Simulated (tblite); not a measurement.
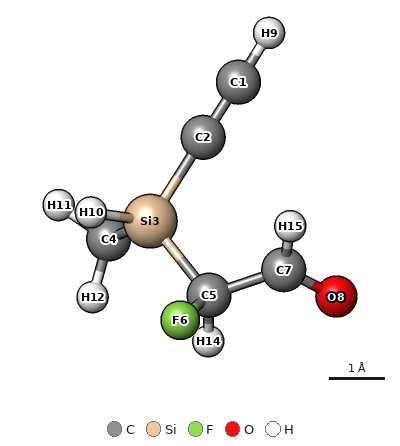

**Figure 1.** The input geometry (ball-and-stick view, seen at a tilt; atoms are numbered from 1 in the order of the input). Bond lengths as drawn: C–C 1.21 to 1.48 Å, C–F 1.39 Å, C–H 1.07 to 1.13 Å, C–O 1.24 Å, C–Si 1.83 to 1.86 Å and H–Si 1.48 Å.

# Geometry relaxation, with input and output: C₅H₇FOSi (part 1 of 4)

The run: geometry relaxation of C₅H₇FOSi. Method and program: GFN2-xTB geometry optimisation, gas phase (tblite 0.8.0).

It belongs to a series of runs on one base structure; here: constitutional isomer.

## Input
```
{"job": {"kind": "relax", "xc": "GFN2-xTB", "basis": "xTB"}, "charge": 0, "multiplicity": 1}
C     -1.121400     2.561600    -0.274500
C     -0.466900     1.551000    -0.391700
Si     0.519600     0.016300    -0.559500
C      2.155500     0.188900     0.240900
C     -0.511500    -1.412500     0.048600
F     -0.748900    -2.277900    -1.012700
C     -1.832800    -0.969100     0.560600
O     -2.165200    -1.180800     1.732300
H     -1.702000     3.457600    -0.191800
H      0.751500    -0.230500    -2.005100
H      2.815900     0.735400    -0.475100
H      2.614500    -0.811700     0.447900
H      2.117700     0.805200     1.182500
H      0.063000    -1.982300     0.808400
H     -2.493500    -0.443100    -0.132600
```

The first line tells a small driver script what to run in tblite; the rest is the geometry in Å.

Run on 1 CPU thread, shared host.

Launched with:
```bash
OMP_NUM_THREADS=1 python <driver script> task.json out
```

## Log
```
step      E/eV     max force
  0    -671.28975    3.185
  1    -671.41624    3.972
  2    -671.51535    1.172
  3    -671.52236    2.037
  4    -671.55895    0.524
  5    -671.58384    0.363
  6    -671.60106    0.459
  7    -671.61037    0.245
  8    -671.61799    0.243
  9    -671.62533    0.265
 10    -671.63367    0.346
 11    -671.64349    0.322
 12    -671.65366    0.249
 13    -671.66290    0.268
 14    -671.67110    0.276
 15    -671.67972    0.345
 16    -671.69003    0.294
 17    -671.70092    0.291
 18    -671.71108    0.273
 19    -671.72073    0.318
 20    -671.73113    0.357
 21    -671.74022    0.361
 22    -671.72640    1.469
 23    -671.74947    0.149
 24    -671.75183    0.134
 25    -671.75823    0.207
 26    -671.76119    0.226
 27    -671.76865    0.267
 28    -671.77299    0.142
 29    -671.77520    0.125
 30    -671.77636    0.145
 31    -671.77755    0.097
 32    -671.77906    0.084
 33    -671.77993    0.073
 34    -671.78049    0.069
 35    -671.78148    0.091
 36    -671.78250    0.094
 37    -671.78343    0.095
 38    -671.78406    0.083
 39    -671.78456    0.059
 40    -671.78501    0.054
 41    -671.78543    0.048
 42    -671.78583    0.063
 43    -671.78631    0.081
 44    -671.78698    0.080
 45    -671.78773    0.077
 46    -671.78828    0.050
 47    -671.78855    0.037
 48    -671.78871    0.038
 49    -671.78892    0.036
 50    -671.78923    0.059
 51    -671.78958    0.060
 52    -671.78986    0.050
 53    -671.79004    0.033
 54    -671.79017    0.030
 55    -671.79035    0.040
 56    -671.79072    0.056
 57    -671.79125    0.070
 58    -671.79181    0.072
 59    -671.79234    0.063
 60    -671.79294    0.057
 61    -671.79370    0.099
 62    -671.79462    0.125
 63    -671.79552    0.112
 64    -671.79611    0.078
 65    -671.79630    0.099
 66    -671.79687    0.046
 67    -671.79733    0.035
 68    -671.79805    0.044
 69    -671.79840    0.048
 70    -671.79856    0.045
 71    -671.79886    0.039
 72    -671.79920    0.055
 73    -671.79967    0.061
 74    -671.80004    0.048
 75    -671.80031    0.052
 76    -671.80046    0.056
 77    -671.80071    0.048
 78    -671.80095    0.039
 79    -671.80135    0.057
 80    -671.80175    0.078
 81    -671.80259    0.100
 82    -671.80344    0.089
 83    -671.80416    0.052
 84    -671.80443    0.038
 85    -671.80456    0.034
 86    -671.80476    0.038
 87    -671.80509    0.049
 88    -671.80554    0.046
 89    -671.80590    0.042
 90    -671.80603    0.045
 91    -671.80614    0.041
 92    -671.80628    0.034
 93    -671.80654    0.037
 94    -671.80682    0.045
 95    -671.80718    0.046
 96    -671.80754    0.035
 97    -671.80801    0.043
 98    -671.80868    0.048
 99    -671.80940    0.069
100    -671.80871    0.249
101    -671.80532    0.465
102    -671.80790    0.210
103    -671.80883    0.221
104    -671.81081    0.078
105    -671.81121    0.096
106    -671.81150    0.162
107    -671.81261    0.066
108    -671.81350    0.091
109    -671.81218    0.620
110    -671.81644    0.143
111    -671.81820    0.101
112    -671.81803    0.674
113    -671.82276    0.090
114    -671.82473    0.065
115    -671.82082    0.758
116    -671.82718    0.071
117    -671.82812    0.072
118    -671.82881    0.312
119    -671.82992    0.088
120    -671.83056    0.062
121    -671.83328    0.085
122    -671.83386    0.075
123    -671.83447    0.084
124    -671.83547    0.074
125    -671.83618    0.138
126    -671.83690    0.098
127    -671.83765    0.084
128    -671.83829    0.064
129    -671.83902    0.075
130    -671.84024    0.070
131    -671.84201    0.100
132    -671.84302    0.208
133    -671.84369    0.085
134    -671.84398    0.030
135    -671.84413    0.033
136    -671.84423    0.043
137    -671.84444    0.072
138    -671.84462    0.069
139    -671.84482    0.055
140    -671.84507    0.043
141    -671.84539    0.049
142    -671.84574    0.039
143    -671.84603    0.040
144    -671.84625    0.034
145    -671.84644    0.030
146    -671.84663    0.043
147    -671.84694    0.046
148    -671.84709    0.048
149    -671.84725    0.022
150    -671.84731    0.019
151    -671.84736    0.013
152    -671.84738    0.013
153    -671.84740    0.008
```

## Trajectory as extended XYZ (Å, eV, eV/Å), 53 of the 154 frames kept, from step=0 to step=153
```
15
Properties=species:S:1:pos:R:3:forces:R:3 step=0 energy=-671.28975
C    -1.1214    2.5616   -0.2745    0.0230  -0.0250  -0.0580
C    -0.4669    1.5510   -0.3917   -0.6870   1.0140   0.1750
Si    0.5196    0.0163   -0.5595   -0.1880   0.7920  -1.8130
C     2.1555    0.1889    0.2409    1.9280   0.3680   1.0340
C    -0.5115   -1.4125    0.0486   -0.4020  -1.1590   0.4190
F    -0.7489   -2.2779   -1.0127    0.1440   0.0010  -0.1290
C    -1.8328   -0.9691    0.5606   -0.4980  -0.8300   3.0340
O    -2.1652   -1.1808    1.7323    0.4610   0.7630  -2.2360
H    -1.7020    3.4576   -0.1918    0.3620  -0.5520  -0.0250
H     0.7515   -0.2305   -2.0051   -0.1780  -0.0280   0.1620
H     2.8159    0.7354   -0.4751   -0.3520  -0.4810   0.7390
H     2.6145   -0.8117    0.4479   -0.2270   1.0220  -0.0180
H     2.1177    0.8052    1.1825    0.1690  -0.7990  -0.8590
H     0.0630   -1.9823    0.8084   -0.5560   0.0030  -0.2290
H    -2.4935   -0.4431   -0.1326    0.0010  -0.0900  -0.1960
15
Properties=species:S:1:pos:R:3:forces:R:3 step=3 energy=-671.52236
C    -1.1232    2.5650   -0.2763   -1.0950   1.7120   0.1460
C    -0.4821    1.5731   -0.3877    0.9380  -1.4470  -0.1720
Si    0.5212    0.0397   -0.6023   -0.0050   0.2860  -0.1040
C     2.1905    0.1967    0.2572   -0.2180   0.0120  -0.1600
C    -0.5220   -1.4357    0.0552   -0.0060   0.0040  -0.0720
F    -0.7453   -2.2809   -1.0192    0.0570  -0.0780  -0.1430
C    -1.8342   -0.9837    0.5847   -0.3410  -0.3010   1.0520
O    -2.1723   -1.1649    1.7332    0.1270   0.4200  -0.6570
H    -1.6959    3.4484   -0.1912    0.0620  -0.1030   0.0330
H     0.7458   -0.2330   -2.0097   -0.0830  -0.0780  -0.3520
H     2.8148    0.7242   -0.4533    0.3340   0.0290   0.1720
H     2.6132   -0.7839    0.4511    0.1610   0.1400   0.1430
H     2.1257    0.7841    1.1654    0.1420  -0.1230   0.0930
H     0.0469   -1.9894    0.8055   -0.2100  -0.2450   0.0230
H    -2.4875   -0.4517   -0.1347    0.1350  -0.2280  -0.0030
15
Properties=species:S:1:pos:R:3:forces:R:3 step=6 energy=-671.60106
C    -1.1354    2.5864   -0.2792    0.2150  -0.3200  -0.0590
C    -0.4847    1.5776   -0.3877   -0.2340   0.3950  -0.0080
Si    0.5247    0.0575   -0.6303   -0.1480  -0.2400  -0.0220
C     2.1842    0.2013    0.2469    0.1680   0.0370   0.0350
C    -0.5264   -1.4419    0.0526   -0.0100  -0.0700   0.1090
F    -0.7396   -2.2873   -1.0333   -0.0150   0.1290   0.0630
C    -1.8430   -1.0040    0.6100    0.1410   0.0970  -0.2550
O    -2.1850   -1.1284    1.7505    0.0580   0.1070   0.1850
H    -1.7049    3.4612   -0.1845   -0.0930   0.1290   0.0520
H     0.7343   -0.2416   -2.0477   -0.0990   0.0000  -0.0810
H     2.8512    0.7246   -0.4273    0.1920   0.0830   0.0450
H     2.6294   -0.7617    0.4668    0.0240  -0.1020   0.0050
H     2.1418    0.7652    1.1706   -0.0690   0.0410   0.0810
H     0.0205   -2.0189    0.8050   -0.0190  -0.1130  -0.0820
H    -2.4714   -0.4819   -0.1344   -0.1120  -0.1720  -0.0700
15
Properties=species:S:1:pos:R:3:forces:R:3 step=9 energy=-671.62533
C    -1.1403    2.5963   -0.2837   -0.1020   0.1490   0.0180
C    -0.4910    1.5906   -0.3939    0.1310  -0.2130  -0.0890
Si    0.5163    0.0498   -0.6435    0.1710   0.1420   0.1280
C     2.1966    0.2065    0.2444   -0.0140  -0.0320   0.0040
C    -0.5296   -1.4518    0.0616    0.0420   0.0250  -0.0170
F    -0.7403   -2.2773   -1.0364   -0.0910   0.0270  -0.0430
C    -1.8388   -1.0054    0.6135   -0.0380   0.0480   0.0860
O    -2.1775   -1.0918    1.7634    0.1810   0.1350  -0.1290
H    -1.7150    3.4750   -0.1753    0.0650  -0.0940   0.0110
H     0.7142   -0.2461   -2.0746   -0.1230   0.0220   0.1440
H     2.8911    0.7336   -0.4060   -0.0320   0.0050   0.0710
H     2.6397   -0.7598    0.4745   -0.0480  -0.0190  -0.0630
H     2.1410    0.7589    1.1798   -0.1030   0.0080  -0.0660
H     0.0067   -2.0504    0.7984    0.0920  -0.0730   0.0340
H    -2.4776   -0.5201   -0.1442   -0.1310  -0.1310  -0.0870
15
Properties=species:S:1:pos:R:3:forces:R:3 step=12 energy=-671.65366
C    -1.1424    2.6006   -0.2886    0.0210  -0.0390   0.0240
C    -0.4915    1.5954   -0.4154    0.0780  -0.1000   0.0140
Si    0.5289    0.0522   -0.6323    0.0420   0.1620  -0.0320
C     2.2146    0.2076    0.2467   -0.1300  -0.0090   0.0060
C    -0.5228   -1.4588    0.0710    0.0560   0.0630  -0.1660
F    -0.7594   -2.2543   -1.0430   -0.0190  -0.0400  -0.0990
C    -1.8297   -0.9920    0.6078   -0.0010  -0.1530   0.0820
O    -2.1346   -1.0252    1.7689    0.0050   0.2490  -0.0140
H    -1.7177    3.4774   -0.1624    0.0740  -0.1170  -0.0290
H     0.6669   -0.2451   -2.0721   -0.0400   0.0190   0.1750
H     2.9300    0.7477   -0.3721   -0.1410  -0.0590   0.0370
H     2.6409   -0.7692    0.4694   -0.0100   0.0790   0.0020
H     2.1162    0.7574    1.1810    0.0200  -0.0750  -0.0190
H     0.0096   -2.0942    0.7909   -0.0710   0.1700  -0.0740
H    -2.5135   -0.5915   -0.1716    0.1150  -0.1510   0.0940
15
Properties=species:S:1:pos:R:3:forces:R:3 step=15 energy=-671.67972
C    -1.1378    2.5941   -0.2897    0.0840  -0.1170   0.0170
C    -0.4848    1.5925   -0.4289   -0.0450   0.1420   0.1100
Si    0.5427    0.0708   -0.6275   -0.2000  -0.2810   0.0030
C     2.2134    0.2071    0.2500    0.0160   0.0070   0.0690
C    -0.5155   -1.4568    0.0570   -0.1410  -0.0200  -0.0110
F    -0.7761   -2.2401   -1.0630    0.0790   0.0330  -0.0240
C    -1.8191   -0.9985    0.6091    0.0460   0.0590   0.0490
O    -2.0977   -0.9341    1.7764    0.0960   0.1360  -0.0910
H    -1.7110    3.4647   -0.1556   -0.0440   0.0420  -0.0190
H     0.6233   -0.2422   -2.0507    0.0810  -0.0180  -0.1500
H     2.9425    0.7521   -0.3402   -0.0800   0.0350  -0.1060
H     2.6404   -0.7667    0.4662    0.0010  -0.0560   0.0450
H     2.0987    0.7458    1.1832    0.0290  -0.0050   0.1700
H     0.0039   -2.1059    0.7730    0.0430   0.1700  -0.1190
H    -2.5271   -0.6749   -0.1813    0.0350  -0.1260   0.0580
15
Properties=species:S:1:pos:R:3:forces:R:3 step=18 energy=-671.71108
C    -1.1295    2.5838   -0.2847   -0.1250   0.1950   0.0560
C    -0.4700    1.5913   -0.4281    0.0770  -0.1180   0.1010
Si    0.5323    0.0558   -0.6195    0.1350   0.0690  -0.0620
C     2.2070    0.2057    0.2666   -0.0460  -0.0550   0.0520
C    -0.5251   -1.4548    0.0332   -0.0170  -0.0720   0.0660
F    -0.7865   -2.2187   -1.0951   -0.0110  -0.0450  -0.0010
C    -1.8001   -0.9955    0.6128   -0.1390   0.1290   0.0270
O    -2.0328   -0.7906    1.7749    0.1590   0.0480  -0.1480
H    -1.7072    3.4514   -0.1514   -0.0390   0.0560  -0.0180
H     0.5821   -0.2415   -2.0458    0.1460  -0.0390  -0.1940
H     2.9373    0.7623   -0.3170   -0.1830  -0.0030  -0.0320
H     2.6392   -0.7713    0.4697   -0.0060   0.0070   0.0410
H     2.0818    0.7277    1.2128    0.0450  -0.0520   0.0210
H     0.0083   -2.0916    0.7315    0.2320  -0.1170   0.0830
H    -2.5414   -0.8060   -0.1817   -0.2280  -0.0040   0.0080
15
Properties=species:S:1:pos:R:3:forces:R:3 step=21 energy=-671.74022
C    -1.1264    2.5812   -0.2716    0.0220  -0.0270  -0.0030
C    -0.4571    1.5896   -0.3999   -0.0710   0.0580   0.0330
Si    0.5320    0.0447   -0.6259    0.0130   0.2170  -0.1300
C     2.1899    0.1951    0.2898   -0.0640  -0.0420  -0.0610
C    -0.5357   -1.4604    0.0198    0.2060   0.0320  -0.0570
F    -0.7908   -2.2149   -1.1154   -0.0560  -0.1230   0.0970
C    -1.7984   -0.9775    0.6051    0.1520  -0.2600  -0.1990
O    -1.9685   -0.6848    1.7550   -0.0500   0.1830   0.1830
H    -1.7100    3.4493   -0.1558    0.0100  -0.0020   0.0110
H     0.5912   -0.2454   -2.0676    0.1330   0.0260   0.0780
H     2.8861    0.7669   -0.3186   -0.0200  -0.0060   0.0710
H     2.6359   -0.7771    0.4797    0.0350  -0.0060   0.0050
H     2.0803    0.7076    1.2436   -0.0210  -0.0370  -0.0600
H     0.0478   -2.0753    0.7068   -0.0780  -0.0860  -0.0040
H    -2.5806   -0.8909   -0.1670   -0.2090   0.0720   0.0370
15
Properties=species:S:1:pos:R:3:forces:R:3 step=24 energy=-671.75183
C    -1.1273    2.5836   -0.2683    0.0090  -0.0070  -0.0070
C    -0.4582    1.5917   -0.3903   -0.0550   0.0530  -0.0160
Si    0.5342    0.0549   -0.6369   -0.0750  -0.0070   0.0030
C     2.1827    0.1903    0.2916    0.0070  -0.0140  -0.0360
C    -0.5290   -1.4615    0.0151    0.0490   0.0370  -0.0590
F    -0.7935   -2.2231   -1.1138   -0.0050  -0.0970   0.0800
C    -1.7957   -0.9824    0.6017    0.0550  -0.0480   0.0050
O    -1.9569   -0.6580    1.7482    0.0210   0.0580  -0.0610
H    -1.7115    3.4509   -0.1561   -0.0090   0.0220   0.0270
H     0.6045   -0.2457   -2.0738    0.1170   0.0460   0.0470
H     2.8732    0.7672   -0.3151    0.0690   0.0240   0.0400
H     2.6376   -0.7771    0.4833    0.0030  -0.0350  -0.0360
H     2.0806    0.6997    1.2467   -0.0740  -0.0080  -0.0310
H     0.0537   -2.0795    0.7033   -0.0960  -0.0120  -0.0410
H    -2.5991   -0.9031   -0.1576   -0.0150  -0.0100   0.0860
15
Properties=species:S:1:pos:R:3:forces:R:3 step=26 energy=-671.76119
C    -1.1280    2.5868   -0.2645   -0.0910   0.1310   0.0090
C    -0.4601    1.5958   -0.3840    0.0330  -0.0960  -0.0600
Si    0.5280    0.0601   -0.6436    0.0910  -0.0210   0.0800
C     2.1757    0.1841    0.2932    0.0350   0.0130  -0.0170
C    -0.5216   -1.4589    0.0003   -0.1690  -0.0670   0.0550
F    -0.7991   -2.2369   -1.1111   -0.0010  -0.0690  -0.0350
C    -1.7860   -0.9849    0.5994   -0.1170   0.1700   0.0890
O    -1.9286   -0.5997    1.7318    0.1000  -0.0700  -0.1900
H    -1.7133    3.4527   -0.1521   -0.0170   0.0420   0.0350
H     0.6213   -0.2405   -2.0746    0.0900   0.0440  -0.0390
H     2.8682    0.7724   -0.3019    0.0500  -0.0020   0.0360
H     2.6386   -0.7819    0.4826   -0.0500   0.0090  -0.0680
H     2.0682    0.6871    1.2519   -0.0820  -0.0240  -0.0340
H     0.0512   -2.0827    0.6876    0.0190   0.0060   0.0390
H    -2.6188   -0.9456   -0.1370    0.1090  -0.0670   0.1000
15
Properties=species:S:1:pos:R:3:forces:R:3 step=29 energy=-671.77520
C    -1.1328    2.5970   -0.2574    0.0150  -0.0420  -0.0060
C    -0.4671    1.6024   -0.3817   -0.0210  -0.0180  -0.0710
Si    0.5265    0.0641   -0.6475    0.0160   0.0040  -0.0410
C     2.1686    0.1757    0.2964   -0.0170   0.0280   0.0080
C    -0.5294   -1.4658   -0.0223   -0.0080  -0.0450   0.0110
F    -0.8132   -2.2694   -1.1127   -0.0420   0.0410  -0.0600
C    -1.7754   -0.9700    0.5923   -0.0170  -0.0380   0.1060
O    -1.8577   -0.4830    1.6903    0.0030  -0.0270  -0.1070
H    -1.7197    3.4629   -0.1376    0.0250  -0.0130   0.0250
H     0.6634   -0.2223   -2.0794    0.0280   0.0400  -0.0180
H     2.8685    0.7836   -0.2686    0.0310  -0.0010   0.0070
H     2.6326   -0.7920    0.4702   -0.0390   0.0090  -0.0400
H     2.0294    0.6580    1.2599   -0.0120  -0.0260   0.0460
H     0.0494   -2.0872    0.6622    0.0330   0.0620   0.1030
H    -2.6474   -1.0461   -0.0860    0.0040   0.0250   0.0370
```

Run time: the GFN2-xTB geometry optimisation behind this (15 atoms in its input) took 1 s of wall time on one thread of Arm Neoverse V1, with a peak memory of 0.18 GiB. The machine was shared with other jobs.
